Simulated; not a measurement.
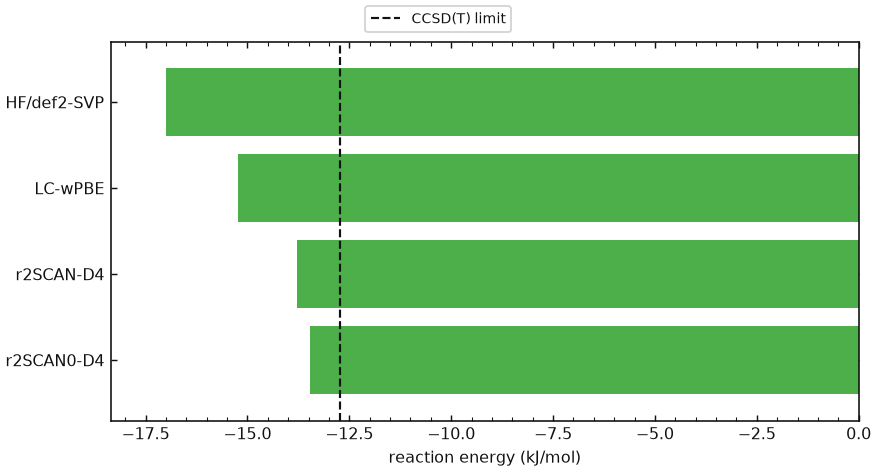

Electronic reaction energy of HfH₄S₄ ([SH][Hf]([SH])([SH])[SH]) + CH₅AlClN (C[NH][AlH][Cl]) → HfH₃S₃Cl ([SH][Hf]([SH])([SH])[Cl]) + CH₆AlNS (C[NH][AlH][SH]) (SMILES in brackets) at several levels (functionals in def2-TZVPP unless a basis is named), isolated molecules at PBE0-D4 triple-zeta geometries, minima by their frequencies, no zero-point or thermal terms. The line is frozen-core CCSD(T) at the basis limit (MP2 extrapolated from triple and quadruple zeta, plus CCSD(T) less MP2 in a smaller set). No dispersion term is added to LC-wPBE. The distance of HF/def2-SVP to the limit includes basis error. Core potentials past Kr.

### What do zero-point energy and temperature add?

Zero-point change 0.9 kJ/mol; at 298.15 K and 1 bar the CCSD(T) limit plus thermal terms gives an enthalpy of reaction of −12.3 and a free energy of −12.5 kJ/mol (harmonic PBE0-D4 modes, ideal gas).

### What range do the values span, the line included?

From −17.0 kJ/mol (HF/def2-SVP) to −12.7 kJ/mol (CCSD(T) limit).

Caveats: outer-core shells are correlated without core-valence functions, which makes the correlated values less sure; spin-orbit coupling is left out, and with Hf it can shift these values; one conformer of each flexible molecule.
